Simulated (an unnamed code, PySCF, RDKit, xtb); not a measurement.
# Isomers of C6H4OS2, a sample narrowed down

A sample of isomers of C6H4OS2 is drawn. Aim: find which of them has the lowest free energy at 298.15 K, then its properties. The sample is small against all isomers, and the most stable one of this formula need not be in it.

The funnel: GFN2-xTB relaxations, single points with a density functional, relaxations at r2SCAN-D4/def2-SVP, harmonic vibrations (at GFN2-xTB), and a last energy at a higher level. All values are calculated.

### 1 Drawing up candidates

Isomers were taken from a list of plausible structures; this is a sample, not all of them. That gives 7 candidates.

```
label           SMILES     spin
 c149  CC#Cc1csc(=S)o1  singlet
 c377    Sc1cc2occc2s1  singlet
 c383    Oc1csc2ccsc12  singlet
 c662    O=CC#CCSC=C=S  singlet
 c773    Sc1csc2ccoc12  singlet
 c817    O=Cc1csccc1=S  singlet
 c921  O=Cc1cc(=S)ccs1  singlet
```

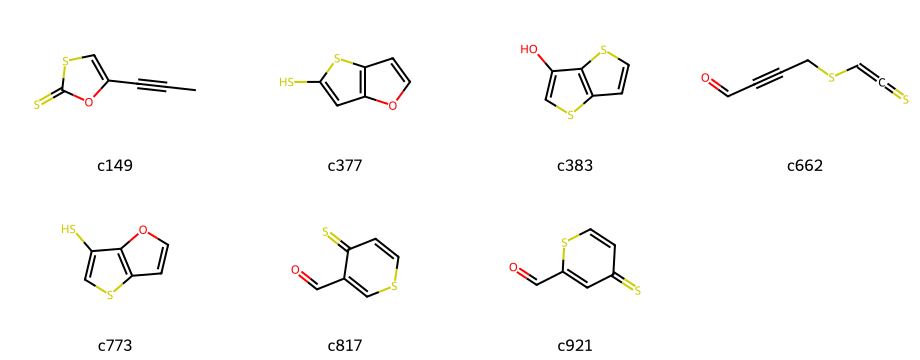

Structural formulas of the candidates.

Candidates are built by distance geometry, with a force field where one applies, in up to four conformers (letters a to d).

### 2 First filter: tight binding

All 10 starts are relaxed the same way. One of them, c377a (taken from a list of plausible isomers, embedded by distance geometry and MMFF94), in full:

Input file start.xyz:

```xyz
13
c377a
C      1.806248    -0.391134    -1.085657
C      0.528935     0.270607    -1.109613
C     -0.479169    -0.703814    -1.255140
C     -2.264169    -1.867121    -1.503851
C     -1.260340    -2.758759    -1.490946
C     -0.115295    -1.970863    -1.352837
O     -1.839256    -0.560024    -1.403635
S      3.357752     0.423359    -0.902751
S      1.614884    -2.088450    -1.217226
H      4.024943    -0.717675    -0.922340
H      0.397160     1.394087    -1.082076
H     -3.363963    -1.938582    -1.603826
H     -1.296014    -3.856686    -1.572876
```

On the command line:

```bash
$ xtb start.xyz --gfn 2 --opt
```

Standard output, cut to the lines that bear on the results:

```text
* xtb version 6.7.1
[...]
          :  # basis functions                  52          :
[...]
          :  # electrons                        46          :
[...]
          :  Hamiltonian                  GFN2-xTB          :
[...]
          :  net charge                          0          :
          :  unpaired electrons                  0          :
[...]
   *** convergence criteria satisfied after 12 iterations ***
[...]
   *** GEOMETRY OPTIMIZATION CONVERGED AFTER 7 ITERATIONS ***
[...]
   *** convergence criteria satisfied after 3 iterations ***
[...]
         ::                     SUMMARY                     ::
         :::::::::::::::::::::::::::::::::::::::::::::::::::::
         :: total energy             -25.420484015665 Eh    ::
         :: gradient norm              0.000314176293 Eh/a0 ::
         :: HOMO-LUMO gap              3.052212366349 eV    ::
         ::.................................................::
         :: SCC energy               -25.720699850818 Eh    ::
         :: -> isotropic ES            0.011082057138 Eh    ::
         :: -> anisotropic ES          0.000529698765 Eh    ::
         :: -> anisotropic XC          0.006870226854 Eh    ::
         :: -> dispersion             -0.013635713321 Eh    ::
         :: repulsion energy           0.300215835154 Eh    ::
         :: add. restraining           0.000000000000 Eh    ::
         :: total charge               0.000000000000 e     ::
         :::::::::::::::::::::::::::::::::::::::::::::::::::::
[...]
        23        2.0000           -0.3716142             -10.1121 (HOMO)
        24                         -0.2594474              -7.0599 (LUMO)
[...]
          | TOTAL ENERGY              -25.420484015665 Eh   |
          | GRADIENT NORM               0.000314176293 Eh/α |
          | HOMO-LUMO GAP               3.052212366349 eV   |
           -------------------------------------------------
[...]
```

### 3 The minima found

10 of the 10 relaxations converged. 10 distinct structures remain:

```
label  start     SMILES after     spin  energy (kcal/mol)
c383a  drawn    Oc1csc2ccsc12  singlet                0.0
c773a  drawn    Sc1csc2ccoc12  singlet                0.5
c377a  drawn    Sc1cc2occc2s1  singlet                1.9
c817a  drawn    O=Cc1csccc1=S  singlet               28.9
c921a  drawn  O=Cc1cc(=S)ccs1  singlet               30.1
c149a  drawn  CC#Cc1csc(=S)o1  singlet               33.6
c817b  drawn    O=Cc1csccc1=S  singlet               34.7
c662c  drawn    O=CC#CCSC=C=S  singlet               86.9
c662a  drawn    O=CC#CCSC=C=S  singlet               88.1
c662b  drawn    O=CC#CCSC=C=S  singlet               90.9
```

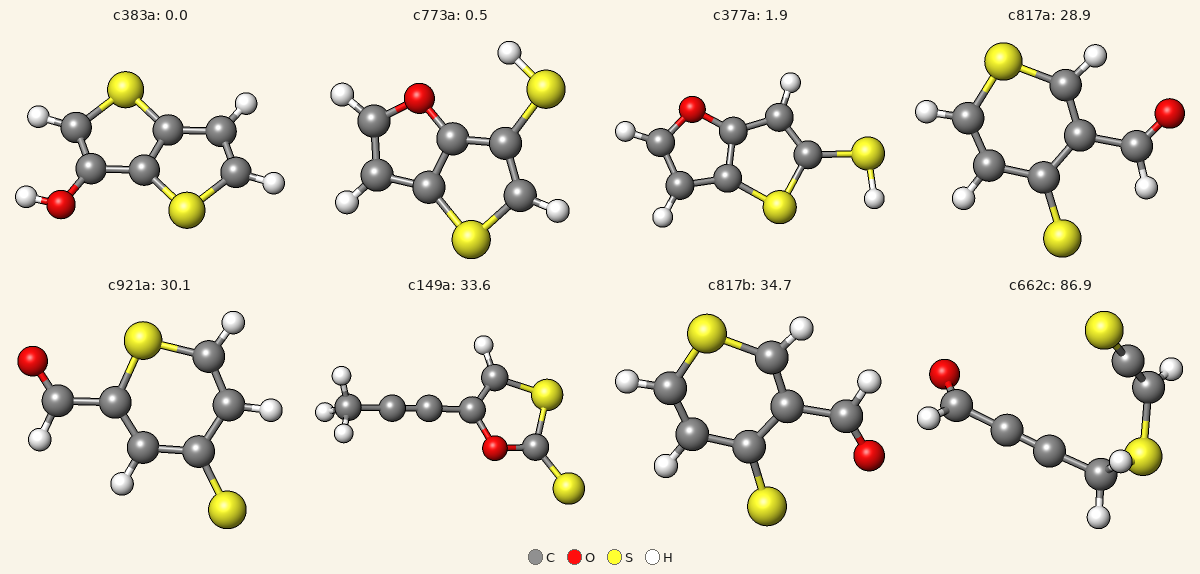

The 8 lowest minima that did not fall apart, with their GFN2-xTB energies in kcal/mol.

### 4 Screening with a density functional

A choice of the minima (the low ones first, few conformers of a pattern, up to a cap) and the lowest that fell apart get a single point at r2SCAN-D4/def2-SVP on the tight-binding geometry, and one at HF/STO-3G for comparison. The lowest singlets are also tried as triplets at the same geometry (label ending in t). The first, c383a:

Input file input.yaml:

```yaml
crystal:
  periodic: [false, false, false]
  atoms:
    - {symbol: C, position_ang: [-0.396928, -1.331285, 0.128502]}
    - {symbol: C, position_ang: [-1.702739, -1.282011, -0.256216]}
    - {symbol: C, position_ang: [-0.203979, -1.011799, -2.187270]}
    - {symbol: C, position_ang: [0.654471, -0.855537, -3.295168]}
    - {symbol: C, position_ang: [1.955539, -0.905520, -2.911507]}
    - {symbol: C, position_ang: [0.467832, -1.175255, -0.984564]}
    - {symbol: O, position_ang: [0.067587, -1.503381, 1.390198]}
    - {symbol: S, position_ang: [-1.916214, -1.049341, -1.963014]}
    - {symbol: S, position_ang: [2.177994, -1.138448, -1.210265]}
    - {symbol: H, position_ang: [-0.672590, -1.588876, 2.001756]}
    - {symbol: H, position_ang: [-2.570713, -1.370007, 0.367553]}
    - {symbol: H, position_ang: [0.321325, -0.717937, -4.307011]}
    - {symbol: H, position_ang: [2.823312, -0.818143, -3.534687]}
basis:
  gaussian: {orbitals: def2-SVP}
hamiltonian: {xc: {name: r2SCAN}, dispersion: d4}
scf: {lower_state_search: "off"}
```

On the command line:

```bash
$ dft run input.yaml --threads 4 --pin off --max-ram 7830MiB --events-out events.jsonl --progress --plain --runs-dir runs
```

Standard output, cut to the lines that bear on the results:

```text
Warning: RAYON_NUM_THREADS=4 ignored (pool sized by the plan → 4); use --threads N
Functional definition: r2SCAN
  name "r2SCAN"
[...]
1733 factors; their error is unknown
[...]
mean field -29985.32398201 eV, -1101.9403315564 hartree, gradient 6.0e-6 eV, S^2 0.000000; 0 other end points of the search recorded, 0 dependent functions left out
reference -29985.32399147 eV, -1101.9403319041 hartree; 40, 40 occupied and 114, 114 virtual orbitals, 1733 factors
Total energy: -29985.45485559 eV, -1101.9451410715 hartree
Checks for a lower state left out: stability, starts, cluster_reference, orbital_swaps, neighbouring_geometries, increment
```

It took 2.8 s on 4 threads of Arm Neoverse V1, shared host; peak memory 0.23 GiB.

Relative energies in kcal/mol, each column from its lowest structure that stays in one piece:

```
 label         SMILES     spin  GFN2-xTB  HF/STO-3G  r2SCAN-D4/def2-SVP
 c383a  Oc1csc2ccsc12  singlet       0.0        0.0                 0.0
 c773a  Sc1csc2ccoc12  singlet       0.5        3.5                12.5
 c377a  Sc1cc2occc2s1  singlet       1.9        4.0                13.4
 c817a  O=Cc1csccc1=S  singlet      28.9       49.6                13.6
c383at  Oc1csc2ccsc12  triplet         –          –                73.7
c377at  Sc1cc2occc2s1  triplet         –          –                82.3
c773at  Sc1csc2ccoc12  triplet         –          –                84.9
```

### 5 Refinement at r2SCAN-D4/def2-SVP

4 candidates are relaxed at r2SCAN-D4/def2-SVP (chosen among the lowest in one piece). The first, c383a:

input.yaml: that of step 4 with these lines changed.

```diff
@@ -17,4 +17,10 @@
 basis:
-  gaussian: {orbitals: def2-SVP}
-hamiltonian: {xc: {name: r2SCAN}, dispersion: d4}
-scf: {lower_state_search: "off"}
+  gaussian:
+    orbitals: def2-SVP
+hamiltonian:
+  xc: r2scan
+  dispersion: d4
+scf:
+  lower_state_search: "off"
+relax:
+  f_tol: 0.006
```

On the command line:

```bash
$ dft run input.yaml --threads 4 --pin off --max-ram 7830MiB --events-out events.jsonl --progress --plain --runs-dir runs
```

Standard output, cut to the lines that bear on the results:

```text
Warning: RAYON_NUM_THREADS=4 ignored (pool sized by the plan → 4); use --threads N
[...]
[... 2 set-up lines as earlier in the session ...]
[...]
1733 factors; their error is unknown
[...]
mean field -29985.32398110 eV, -1101.9403315227 hartree, gradient 6.4e-6 eV, S^2 0.000000; 0 other end points of the search recorded, 0 dependent functions left out
[...]
reference -29985.32399056 eV, -1101.9403318704 hartree; 40, 40 occupied and 114, 114 virtual orbitals, 1733 factors
[...]
Atom 9 at    -0.644462    -1.590039     2.008290 Å, force     0.000952     0.000335    -0.002419 eV/Å
Atom 10 at    -2.612180    -1.374229     0.393551 Å, force     0.000212     0.000202     0.000150 eV/Å
Atom 11 at     0.340245    -0.713558    -4.342837 Å, force     0.000046     0.000005     0.000121 eV/Å
Atom 12 at     2.858458    -0.815693    -3.542365 Å, force    -0.000538    -0.000145    -0.001537 eV/Å
Dipole moment:    -0.181138    -0.019035     0.135046 e Å
Checks for a lower state left out: stability, starts, cluster_reference, orbital_swaps, neighbouring_geometries, increment
```

It took 19 s on 4 threads of Arm Neoverse V1, shared host; peak memory 0.24 GiB.

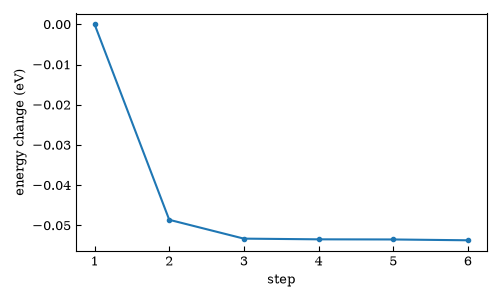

Energy along the run, all evaluated steps.

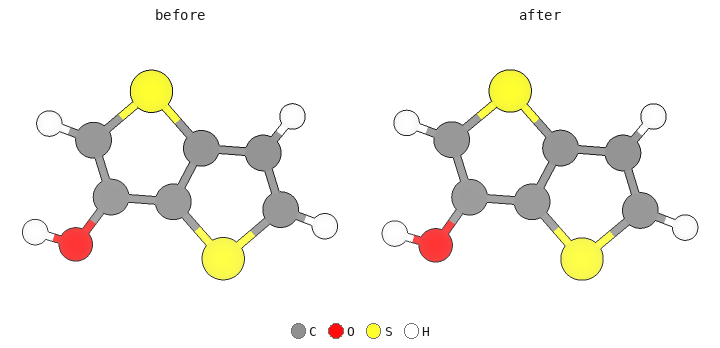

Before and after, at one scale.

After the run. Bond lengths: C1–C2 1.380 Å, C3–C4 1.423 Å, C4–C5 1.375 Å, C1–C6 1.425 Å, C3–C6 1.397 Å, C1–O7 1.352 Å, C2–S8 1.746 Å, C3–S8 1.735 Å, C5–S9 1.739 Å, C6–S9 1.730 Å, O7–H10 0.966 Å, C2–H11 1.091 Å, C4–H12 1.091 Å, C5–H13 1.090 Å. Some angles: C1–C2–S8 112.9°, C2–C1–C6 111.1°, C2–C1–O7 127.9°, C6–C1–O7 120.9°, C3–C4–C5 110.9°, C4–C3–C6 113.5°, C4–C3–S8 135.5°, C6–C3–S8 111.1°, C4–C5–S9 113.5°, C1–C6–C3 113.7°.

### 6 Ranking at r2SCAN-D4/def2-SVP

```
label     spin  r2SCAN-D4/def2-SVP (kcal/mol)  r2SCAN-D4/def2-SVP, relaxed (kcal/mol)  time
c383a  singlet                            0.0                                     0.0  19 s
c377a  singlet                           13.4                                    11.5  66 s
c773a  singlet                           12.5                                    12.2  19 s
c817a  singlet                           13.6                                    13.2  19 s
```

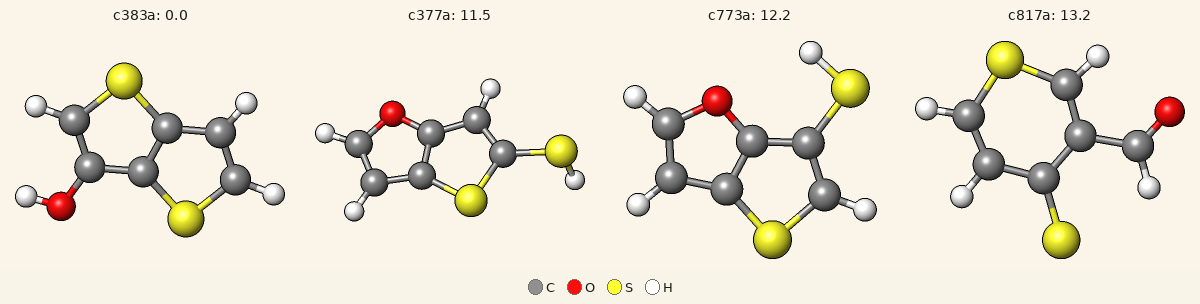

The relaxed structures, with energies at r2SCAN-D4/def2-SVP in kcal/mol.

### 7 Harmonic analysis of the finalists

The lowest few in one piece go on as finalists (c817a drops out). In this search the thermal terms come from GFN2-xTB at its own nearest minimum. The first, c383a:

Input file start.xyz:

```xyz
13
c383a
C     -0.408449    -1.332607     0.139944
C     -1.732647    -1.283658    -0.244948
C     -0.214100    -1.011105    -2.193526
C      0.656482    -0.854985    -3.308281
C      1.972619    -0.905267    -2.912755
C      0.458641    -1.175986    -0.980100
O      0.089114    -1.502224     1.385399
S     -1.933295    -1.047932    -1.962945
S      2.174471    -1.140256    -1.201121
H     -0.644462    -1.590039     2.008290
H     -2.612180    -1.374229     0.393551
H      0.340245    -0.713558    -4.342837
H      2.858458    -0.815693    -3.542365
```

On the command line:

```bash
$ xtb start.xyz --gfn 2 --ohess tight
```

Standard output, cut to the lines that bear on the results:

```text
[...]
         ::                     SUMMARY                     ::
         :::::::::::::::::::::::::::::::::::::::::::::::::::::
         :: total energy             -25.423502094784 Eh    ::
         :: gradient norm              0.000093782155 Eh/a0 ::
         :: HOMO-LUMO gap              3.000051620136 eV    ::
         ::.................................................::
         :: SCC energy               -25.735686954013 Eh    ::
         :: -> isotropic ES            0.020103461374 Eh    ::
         :: -> anisotropic ES          0.001036716429 Eh    ::
         :: -> anisotropic XC          0.006072391623 Eh    ::
         :: -> dispersion             -0.014456672274 Eh    ::
         :: repulsion energy           0.312184859229 Eh    ::
         :: add. restraining           0.000000000000 Eh    ::
         :: total charge               0.000000000000 e     ::
         :::::::::::::::::::::::::::::::::::::::::::::::::::::
[...]
          | TOTAL ENERGY              -25.423502094785 Eh   |
          | TOTAL ENTHALPY            -25.332543543929 Eh   |
          | TOTAL FREE ENERGY         -25.373659894525 Eh   |
          | GRADIENT NORM               0.000093753251 Eh/α |
[...]
```

### 8 Thermal terms of the finalists

As xtb prints them, at 298.15 K, with its own treatment of low modes:

```
label         SMILES     spin  lowest mode (cm⁻¹)  zero-point (kcal/mol)  G − E (kcal/mol)
c383a  Oc1csc2ccsc12  singlet                 154                   51.7              31.3
c377a  Sc1cc2occc2s1  singlet                 112                   50.3              29.5
c773a  Sc1csc2ccoc12  singlet                 152                   50.4              29.7
```

### 9 Energies at the top level

Each finalist gets a single point at CCSD(T)/def2-SVP + MP2/def2-TZVPP - MP2/def2-SVP.

c383a, CCSD(T)/def2-SVP:

Input file input.yaml:

```yaml
crystal:
  periodic: [false, false, false]
  atoms:
    - {symbol: C, position_ang: [-0.408449, -1.332607, 0.139944]}
    - {symbol: C, position_ang: [-1.732647, -1.283658, -0.244948]}
    - {symbol: C, position_ang: [-0.214100, -1.011105, -2.193526]}
    - {symbol: C, position_ang: [0.656482, -0.854985, -3.308281]}
    - {symbol: C, position_ang: [1.972619, -0.905267, -2.912755]}
    - {symbol: C, position_ang: [0.458641, -1.175986, -0.980100]}
    - {symbol: O, position_ang: [0.089114, -1.502224, 1.385399]}
    - {symbol: S, position_ang: [-1.933295, -1.047932, -1.962945]}
    - {symbol: S, position_ang: [2.174471, -1.140256, -1.201121]}
    - {symbol: H, position_ang: [-0.644462, -1.590039, 2.008290]}
    - {symbol: H, position_ang: [-2.612180, -1.374229, 0.393551]}
    - {symbol: H, position_ang: [0.340245, -0.713558, -4.342837]}
    - {symbol: H, position_ang: [2.858458, -0.815693, -3.542365]}
basis:
  gaussian:
    orbitals: def2-SVP
correlation:
  method: ccsd_t
  frozen_orbitals: {O: 1, S: 5, C: 1, H: 0}
```

On the command line:

```bash
$ dft run input.yaml --threads 4 --pin off --max-ram 7830MiB --events-out events.jsonl --progress --plain --runs-dir runs
```

Standard output, cut to the lines that bear on the results:

```text
Warning: RAYON_NUM_THREADS=4 ignored (pool sized by the plan → 4); use --threads N
Functional definition: HF
  name "HF"
[...]
1534 factors; integrals over basis functions are off by at most 1.4e-3 eV
[...]
mean field -29903.56841313 eV, -1098.9358698159 hartree, gradient 3.0e-6 eV, S^2 0.000000; 0 other end points of the search recorded, 0 dependent functions left out; unrestricted orbitals would lower it
17 core orbitals not correlated: weight in the atoms' cores, before any rotation towards them, 1.000 or more for the frozen orbitals, at most 0.000 for the correlated occupied ones
reference -29903.56841313 eV, -1098.9358698159 hartree; 23, 23 occupied and 114, 114 virtual orbitals, 1534 factors
second order -33.32967234 eV of doubles, -0.00000000 eV of singles
cycle   1  -33.19305680 eV  change    1.4e-1 eV  update   1.5e-1
[...]
cycle  10  -34.37557020 eV  change   -4.8e-6 eV  update   2.5e-5
perturbative correction -1.53867705 eV, -0.0565453387 hartree
Total energy: -29939.48266038 eV, -1100.2556940588 hartree
```

Run time: 50 s. Hardware: 4 threads of Arm Neoverse V1, shared host; peak memory 1.4 GiB.

### 10 c383a at MP2/def2-TZVPP

Input file input.yaml:

```yaml
crystal:
  periodic: [false, false, false]
  atoms:
    - symbol: C
      position_ang: [-0.408449, -1.332607, 0.139944]
    - symbol: C
      position_ang: [-1.732647, -1.283658, -0.244948]
    - symbol: C
      position_ang: [-0.214100, -1.011105, -2.193526]
    - symbol: C
      position_ang: [0.656482, -0.854985, -3.308281]
    - symbol: C
      position_ang: [1.972619, -0.905267, -2.912755]
    - symbol: C
      position_ang: [0.458641, -1.175986, -0.980100]
    - symbol: O
      position_ang: [0.089114, -1.502224, 1.385399]
    - symbol: S
      position_ang: [-1.933295, -1.047932, -1.962945]
    - symbol: S
      position_ang: [2.174471, -1.140256, -1.201121]
    - symbol: H
      position_ang: [-0.644462, -1.590039, 2.008290]
    - symbol: H
      position_ang: [-2.612180, -1.374229, 0.393551]
    - symbol: H
      position_ang: [0.340245, -0.713558, -4.342837]
    - symbol: H
      position_ang: [2.858458, -0.815693, -3.542365]
basis:
  gaussian: {orbitals: def2-TZVPP}
correlation: {method: mp2, frozen_orbitals: {O: 1, S: 5, C: 1, H: 0}}
```

On the command line:

```bash
$ dft run input.yaml --threads 4 --pin off --max-ram 7830MiB --events-out events.jsonl --progress --plain --runs-dir runs
```

Standard output, cut to the lines that bear on the results:

```text
Warning: RAYON_NUM_THREADS=4 ignored (pool sized by the plan → 4); use --threads N
[... 2 set-up lines as earlier in the session ...]
[...]
2189 factors; integrals over basis functions are off by at most 1.1e-3 eV
[...]
mean field -29920.66831480 eV, -1099.5642796113 hartree, gradient 2.5e-6 eV, S^2 0.000000; 0 other end points of the search recorded, 0 dependent functions left out; unrestricted orbitals would lower it
17 core orbitals not correlated: weight in the atoms' cores, before any rotation towards them, 1.000 or more for the frozen orbitals, at most 0.000 for the correlated occupied ones
reference -29920.66831480 eV, -1099.5642796113 hartree; 23, 23 occupied and 317, 317 virtual orbitals, 2189 factors
second order -41.49334318 eV of doubles, -0.00000000 eV of singles
Total energy: -29962.16165797 eV, -1101.0891318479 hartree
```

It took 15 s on 4 threads of Arm Neoverse V1, shared host; peak memory 1.4 GiB.

### 11 c377a at CCSD(T)/def2-SVP

Input file input.yaml:

```yaml
crystal:
  periodic: [false, false, false]
  atoms:
    - {symbol: C, position_ang: [1.796915, -0.496027, -0.879594]}
    - {symbol: C, position_ang: [0.618992, 0.200504, -1.089211]}
    - {symbol: C, position_ang: [-0.446523, -0.708596, -1.268046]}
    - {symbol: C, position_ang: [-2.281542, -1.819740, -1.621924]}
    - {symbol: C, position_ang: [-1.323343, -2.785734, -1.440788]}
    - {symbol: C, position_ang: [-0.116451, -2.059330, -1.203724]}
    - {symbol: O, position_ang: [-1.769185, -0.556321, -1.521725]}
    - {symbol: S, position_ang: [3.365502, 0.193667, -0.496338]}
    - {symbol: S, position_ang: [1.569457, -2.248346, -0.883302]}
    - {symbol: H, position_ang: [3.967438, -0.036841, -1.690816]}
    - {symbol: H, position_ang: [0.560867, 1.288617, -1.113615]}
    - {symbol: H, position_ang: [-3.349099, -1.875047, -1.822306]}
    - {symbol: H, position_ang: [-1.481312, -3.861863, -1.471386]}
basis:
  gaussian: {orbitals: def2-SVP}
correlation: {method: ccsd_t, frozen_orbitals: {O: 1, S: 5, C: 1, H: 0}}
```

On the command line:

```bash
$ dft run input.yaml --threads 4 --pin off --max-ram 7830MiB --events-out events.jsonl --progress --plain --runs-dir runs
```

Standard output, cut to the lines that bear on the results:

```text
Warning: RAYON_NUM_THREADS=4 ignored (pool sized by the plan → 4); use --threads N
[... 2 set-up lines as earlier in the session ...]
[...]
1533 factors; integrals over basis functions are off by at most 1.5e-3 eV
[...]
mean field -29903.12421089 eV, -1098.9195456846 hartree, gradient 3.1e-6 eV, S^2 0.000000; 0 other end points of the search recorded, 0 dependent functions left out; unrestricted orbitals would lower it
17 core orbitals not correlated: weight in the atoms' cores, before any rotation towards them, 1.000 or more for the frozen orbitals, at most 0.000 for the correlated occupied ones
reference -29903.12421089 eV, -1098.9195456846 hartree; 23, 23 occupied and 114, 114 virtual orbitals, 1533 factors
second order -33.25262024 eV of doubles, -0.00000000 eV of singles
cycle   1  -33.16217676 eV  change    9.0e-2 eV  update   1.5e-1
[...]
cycle  10  -34.38098239 eV  change    6.1e-6 eV  update   2.1e-5
perturbative correction -1.53157624 eV, -0.0562843887 hartree
Total energy: -29939.03676952 eV, -1100.2393078719 hartree
```

Run time: 49 s. Hardware: 4 threads of Arm Neoverse V1, shared host; peak memory 1.4 GiB.

For c383a, c377a, c773a the log finds that unrestricted Hartree-Fock orbitals lie lower, a sign to watch the closed-shell reference there.

[end of part 1 of 2]
